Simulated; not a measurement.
# SbF5: energies up the ladder

The task, for SbF5: energies up the ladder.

Computed with an electronic-structure code (the levels named in each step, unless a step's input says otherwise).

## Step 1: The starting structure

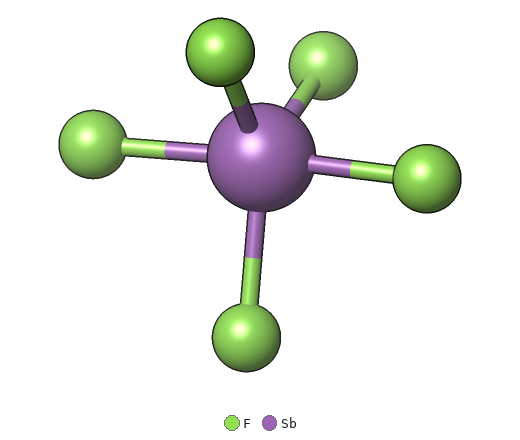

Start, viewed from a chosen angle; fluorine green, antimony purple.

Structure file:

```xyz
6

F    -1.3412    0.4141   -1.3144
Sb   -0.0019    0.0032   -0.0092
F     1.8840    0.1864   -0.1933
F    -0.5165   -0.6649    1.6858
F     0.0985   -1.7464   -0.7278
F    -0.1125    1.7906    0.6088
```

## Step 2: A rough first relaxation, PBE-D4/def2-SVPD

File input.yaml:

```yaml
crystal:
  periodic: [false, false, false]
  atoms:
    - { symbol: F, position_ang: [-1.34117, 0.41412, -1.31437] }
    - { symbol: Sb, position_ang: [-0.00192, 0.00324, -0.00918] }
    - { symbol: F, position_ang: [1.88397, 0.1864, -0.19331] }
    - { symbol: F, position_ang: [-0.51649, -0.66491, 1.68575] }
    - { symbol: F, position_ang: [0.09854, -1.7464, -0.72783] }
    - { symbol: F, position_ang: [-0.11255, 1.79056, 0.60878] }
basis:
  gaussian: { orbitals: def2-SVPD }
hamiltonian:
  xc: pbe
  dispersion: d4
relax:
  f_tol: 0.03
  max_steps: 200
```

Started as:

```
> dft run input.yaml --threads 4 --pin off --max-ram 10240MiB --backend cpu --events-out ev --progress --plain --runs-dir out
```

The program printed, cut to the lines that bear on the results:

```text
Warning: RAYON_NUM_THREADS=4 ignored (pool sized by the plan → 4); use --threads N
[...]
Functional definition: PBE
[...]
1289 factors; their error is unknown
[...]
mean field -20101.13424748 eV, -738.7030585566 hartree, gradient 5.0e-5 eV, S^2 0.000000; 0 other end points of the search recorded, 0 dependent functions left out
[...]
reference -20101.13429506 eV, -738.7030603051 hartree; 34, 34 occupied and 113, 113 virtual orbitals, 1289 factors
relax step   1: F+E_penalty+E_count = -20101.26442804 eV  Δ(F+E_penalty+E_count) = +0.000e0 eV  max|allowed force component| = 8.310e-1 eV/Å  Δτ_max = 0.0000 Å  (27 SCF iters, accepted)
[...]
relax step   5: F+E_penalty+E_count = -20101.31113792 eV  Δ(F+E_penalty+E_count) = +4.984e-3 eV  max|allowed force component| = 2.211e-1 eV/Å  Δτ_max = 0.0190 Å  (29 SCF iters, rejected (line search))
relax step   6: F+E_penalty+E_count = -20101.31612177 eV  Δ(F+E_penalty+E_count) = +0.000e0 eV  max|allowed force component| = 6.618e-3 eV/Å  Δτ_max = 0.0000 Å  (28 SCF iters, accepted)
1289 factors; their error is unknown
[...]
mean field -20101.18700065 eV, -738.7049971999 hartree, gradient 2.4e-5 eV, S^2 0.000000; 1 other end points of the search recorded, 0 dependent functions left out
[...]
reference -20101.18704857 eV, -738.7049989611 hartree; 34, 34 occupied and 113, 113 virtual orbitals, 1289 factors
Total energy: -20101.31616969 eV, -738.7097440746 hartree
Atom 0 at    -1.288730     0.431237    -1.347626 Å, force     0.003649     0.001314    -0.002793 eV/Å
Atom 1 at     0.001750    -0.002327     0.007005 Å, force     0.000089     0.000013     0.000247 eV/Å
Atom 2 at     1.880904     0.230690    -0.312296 Å, force    -0.000847     0.002277    -0.006618 eV/Å
Atom 3 at    -0.587713    -0.677915     1.704492 Å, force    -0.002606    -0.000339     0.000669 eV/Å
Atom 4 at     0.109999    -1.800542    -0.680228 Å, force    -0.000066    -0.001235     0.004364 eV/Å
Atom 5 at    -0.105830     1.801866     0.678494 Å, force    -0.000219    -0.002030     0.004132 eV/Å
Dipole moment:     0.000012     0.000854    -0.002176 e Å
```

Wall time 14 s (4 threads of Arm Neoverse N1, shared host); peak memory 0.2 GiB.

Step by step:

| step | energy from step 1 (eV) | largest force component (eV/Å) |
| --- | --- | --- |
| 1 | 0.0000 | 0.8310 |
| 2 | -0.0439 | 0.1439 |
| 3 | -0.0478 | 0.0334 |
| 4 | -0.0517 | 0.0066 |
| 5 | -0.0467 | 0.2211 |
| 6 | -0.0517 | 0.0066 |

Step 1 is the start. Step 5 was tried and not accepted.

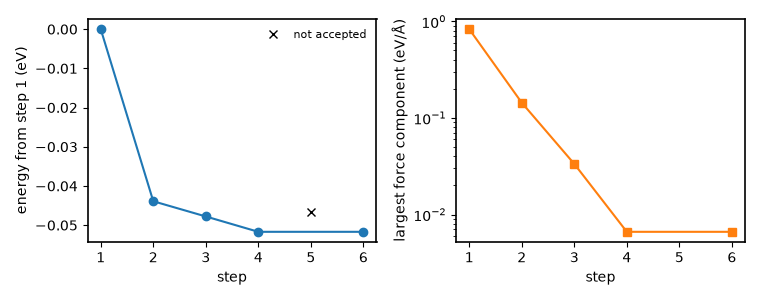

Energy and largest force along the relaxation.

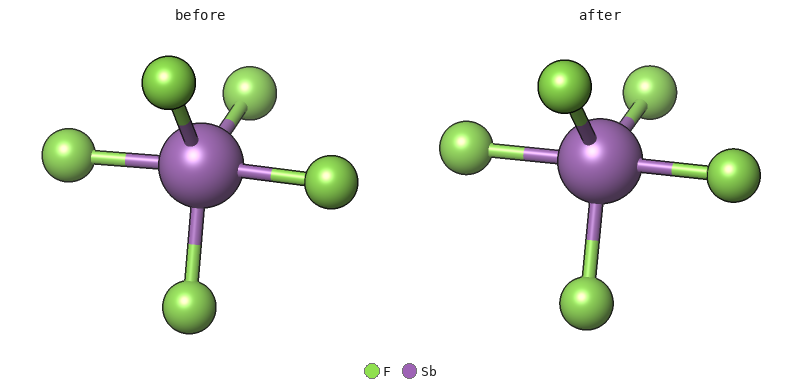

Before and after, at one scale.

Before: Bond lengths: F1–Sb2 1.915 Å, Sb2–F3 1.904 Å, Sb2–F4 1.893 Å, Sb2–F5 1.894 Å, Sb2–F6 1.894 Å. Angles: F1–Sb2–F3 127.3°, F1–Sb2–F4 119.7°, F1–Sb2–F5 88.7°, F1–Sb2–F6 88.8°, F3–Sb2–F4 112.9°, F3–Sb2–F5 90.0°, F3–Sb2–F6 89.9°, F4–Sb2–F5 91.6°, F4–Sb2–F6 91.4°, F5–Sb2–F6 176.7°.

After: Bond lengths: F1–Sb2 1.921 Å, Sb2–F3 1.920 Å, Sb2–F4 1.920 Å, Sb2–F5 1.928 Å, Sb2–F6 1.928 Å. Angles: F1–Sb2–F3 120.9°, F1–Sb2–F4 119.8°, F1–Sb2–F5 89.8°, F1–Sb2–F6 89.8°, F3–Sb2–F4 119.4°, F3–Sb2–F5 89.9°, F3–Sb2–F6 89.9°, F4–Sb2–F5 90.2°, F4–Sb2–F6 90.2°, F5–Sb2–F6 179.5°.

## Step 3: Relaxation, PBE0-D4/def2-TZVPPD

File input.yaml:

```yaml
crystal:
  periodic: [false, false, false]
  atoms:
    - { symbol: F, position_ang: [-1.28873015, 0.43123746, -1.34762576] }
    - { symbol: Sb, position_ang: [0.00175012, -0.00232671, 0.00700484] }
    - { symbol: F, position_ang: [1.88090427, 0.23068967, -0.31229624] }
    - { symbol: F, position_ang: [-0.58771306, -0.67791477, 1.70449185] }
    - { symbol: F, position_ang: [0.10999863, -1.80054163, -0.68022825] }
    - { symbol: F, position_ang: [-0.10582981, 1.80186598, 0.67849356] }
basis:
  gaussian: { orbitals: def2-TZVPPD.json }
hamiltonian:
  xc: pbe0
  dispersion: d4
relax:
  f_tol: 0.002
  max_steps: 150
```

Started as:

```
> dft run input.yaml --threads 4 --pin off --max-ram 10240MiB --backend cpu --events-out ev --progress --plain --runs-dir out
```

The program printed, cut to the lines that bear on the results:

```text
Warning: RAYON_NUM_THREADS=4 ignored (pool sized by the plan → 4); use --threads N
[...]
Functional definition: PBE0
[...]
1468 factors; their error is unknown
[...]
mean field -20117.47269076 eV, -739.3034852726 hartree, gradient 3.2e-5 eV, S^2 0.000000; 0 other end points of the search recorded, 0 dependent functions left out
[...]
reference -20117.47274968 eV, -739.3034874381 hartree; 34, 34 occupied and 222, 222 virtual orbitals, 1468 factors
relax step   1: F+E_penalty+E_count = -20117.58088956 eV  Δ(F+E_penalty+E_count) = +0.000e0 eV  max|allowed force component| = 1.818e0 eV/Å  Δτ_max = 0.0000 Å  (27 SCF iters, accepted)
[...]
relax step   5: F+E_penalty+E_count = -20117.92118230 eV  Δ(F+E_penalty+E_count) = -7.208e-6 eV  max|allowed force component| = 2.484e-3 eV/Å  Δτ_max = 0.0017 Å  (34 SCF iters, accepted)
[...]
relax step   6: F+E_penalty+E_count = -20117.92118295 eV  Δ(F+E_penalty+E_count) = -6.551e-7 eV  max|allowed force component| = 3.038e-4 eV/Å  Δτ_max = 0.0006 Å  (34 SCF iters, accepted)
1468 factors; their error is unknown
[...]
mean field -20117.81066976 eV, -739.3159057720 hartree, gradient 1.4e-5 eV, S^2 0.000000; 1 other end points of the search recorded, 0 dependent functions left out
[...]
reference -20117.81072699 eV, -739.3159078750 hartree; 34, 34 occupied and 222, 222 virtual orbitals, 1468 factors
Total energy: -20117.92124018 eV, -739.3199691598 hartree
Atom 0 at    -1.232836     0.417994    -1.303564 Å, force    -0.000077     0.000038    -0.000108 eV/Å
Atom 1 at     0.001670    -0.002810     0.008245 Å, force    -0.000084    -0.000248     0.000304 eV/Å
Atom 2 at     1.808762     0.226863    -0.313624 Å, force     0.000082     0.000034    -0.000024 eV/Å
Atom 3 at    -0.570181    -0.653545     1.642704 Å, force     0.000080     0.000094    -0.000218 eV/Å
Atom 4 at     0.105557    -1.739658    -0.647070 Å, force    -0.000008     0.000041     0.000022 eV/Å
Atom 5 at    -0.102592     1.734167     0.663151 Å, force     0.000007     0.000042     0.000024 eV/Å
Dipole moment:    -0.000132     0.000050    -0.000135 e Å
```

It took 62 s on 4 threads of Arm Neoverse N1, shared host; peak memory 0.84 GiB.

Relaxation path:

```
step  E - E(step 1) (eV)  largest force component (eV/Å)
   1              0.0000                          1.8179
   2             -0.3381                          0.1621
   3             -0.3402                          0.0137
   4             -0.3403                          0.0084
   5             -0.3403                          0.0025
   6             -0.3403                          0.0003
```

Step 1 is the start.

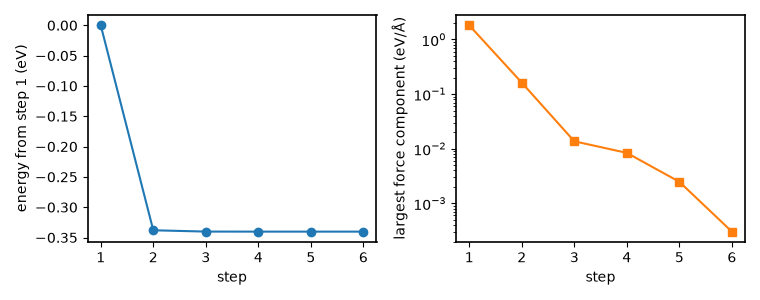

Energy and largest force along the relaxation.

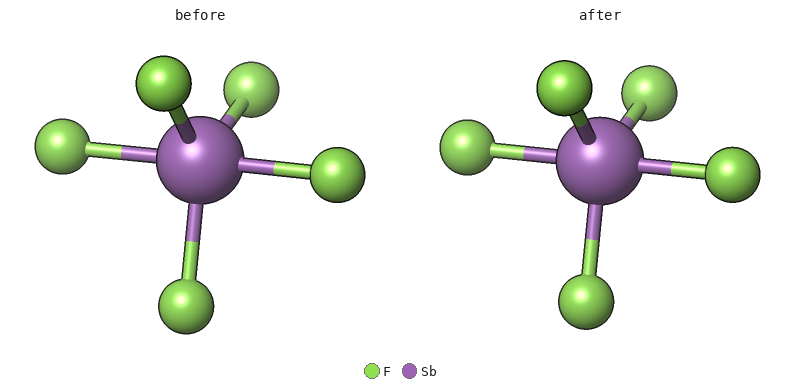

Before and after, at one scale.

Before: Bond lengths: F1–Sb2 1.921 Å, Sb2–F3 1.920 Å, Sb2–F4 1.920 Å, Sb2–F5 1.928 Å, Sb2–F6 1.928 Å. Angles: F1–Sb2–F3 120.9°, F1–Sb2–F4 119.8°, F1–Sb2–F5 89.8°, F1–Sb2–F6 89.8°, F3–Sb2–F4 119.4°, F3–Sb2–F5 89.9°, F3–Sb2–F6 89.9°, F4–Sb2–F5 90.2°, F4–Sb2–F6 90.2°, F5–Sb2–F6 179.5°.

After: Bond lengths: F1–Sb2 1.850 Å, Sb2–F3 1.850 Å, Sb2–F4 1.850 Å, Sb2–F5 1.859 Å, Sb2–F6 1.859 Å. Angles: F1–Sb2–F3 120.0°, F1–Sb2–F4 120.0°, F1–Sb2–F5 90.0°, F1–Sb2–F6 90.0°, F3–Sb2–F4 120.0°, F3–Sb2–F5 90.0°, F3–Sb2–F6 90.0°, F4–Sb2–F5 90.0°, F4–Sb2–F6 90.0°, F5–Sb2–F6 180.0°.

## Step 4: Frequencies, PBE0-D4/def2-TZVPPD

File input.yaml:

```yaml
crystal:
  periodic: [false, false, false]
  atoms:
    - { symbol: F, position_ang: [-1.23283606, 0.41799356, -1.30356436] }
    - { symbol: Sb, position_ang: [0.00167029, -0.00280966, 0.00824453] }
    - { symbol: F, position_ang: [1.80876151, 0.22686255, -0.31362427] }
    - { symbol: F, position_ang: [-0.5701813, -0.65354488, 1.64270377] }
    - { symbol: F, position_ang: [0.10555732, -1.73965836, -0.6470702] }
    - { symbol: F, position_ang: [-0.10259175, 1.73416679, 0.66315052] }
basis:
  gaussian: { orbitals: def2-TZVPPD.json }
hamiltonian:
  xc: pbe0
  dispersion: d4
phonons: {}
```

Started as:

```
> dft run input.yaml --threads 4 --pin off --max-ram 10240MiB --backend cpu --events-out ev --progress --plain --runs-dir out
```

The program printed, cut to the lines that bear on the results:

```text
Warning: RAYON_NUM_THREADS=4 ignored (pool sized by the plan → 4); use --threads N
[...]
[... 1 set-up line as earlier in the session ...]
[...]
1468 factors; their error is unknown
[...]
mean field -20117.81067000 eV, -739.3159057808 hartree, gradient 2.5e-5 eV, S^2 0.000000; 0 other end points of the search recorded, 0 dependent functions left out
[...]
reference -20117.81072723 eV, -739.3159078838 hartree; 34, 34 occupied and 222, 222 virtual orbitals, 1468 factors
[...]
1468 factors; their error is unknown
[...]
mean field -20117.81061528 eV, -739.3159037698 hartree, gradient 1.6e-6 eV, S^2 0.000000; 0 other end points of the search recorded, 0 dependent functions left out
[...]
reference -20117.81067250 eV, -739.3159058725 hartree; 34, 34 occupied and 222, 222 virtual orbitals, 1468 factors
[...]
1468 factors; their error is unknown
[...]
mean field -20117.81064693 eV, -739.3159049327 hartree, gradient 1.6e-6 eV, S^2 0.000000; 0 other end points of the search recorded, 0 dependent functions left out
[...]
reference -20117.81070415 eV, -739.3159070356 hartree; 34, 34 occupied and 222, 222 virtual orbitals, 1468 factors
Total energy: -20117.92124042 eV, -739.3199691686 hartree
Atom 0 at    -1.232836     0.417994    -1.303564 Å, force    -0.000091     0.000032    -0.000096 eV/Å
Atom 1 at     0.001670    -0.002810     0.008245 Å, force     0.000145    -0.000156     0.000097 eV/Å
Atom 2 at     1.808762     0.226863    -0.313624 Å, force    -0.000074     0.000008     0.000020 eV/Å
Atom 3 at    -0.570181    -0.653545     1.642704 Å, force     0.000025     0.000035    -0.000071 eV/Å
Atom 4 at     0.105557    -1.739658    -0.647070 Å, force    -0.000010     0.000040     0.000024 eV/Å
Atom 5 at    -0.102592     1.734167     0.663151 Å, force     0.000005     0.000041     0.000026 eV/Å
Dipole moment:    -0.000131     0.000051    -0.000135 e Å
Vibrations: 93.70 94.18 254.53 254.68 275.99 276.00 278.10 626.67 676.46 720.04 720.44 720.56 cm⁻¹, zero-point energy 0.309424 eV
```

Wall time 4.3 min (4 threads of Arm Neoverse N1, shared host); peak memory 0.86 GiB.

Harmonic frequencies (cm⁻¹; negative: imaginary): 94, 94, 255, 255, 276, 276, 278, 627, 676, 720, 720, 721.

[end of part 1 of 2]
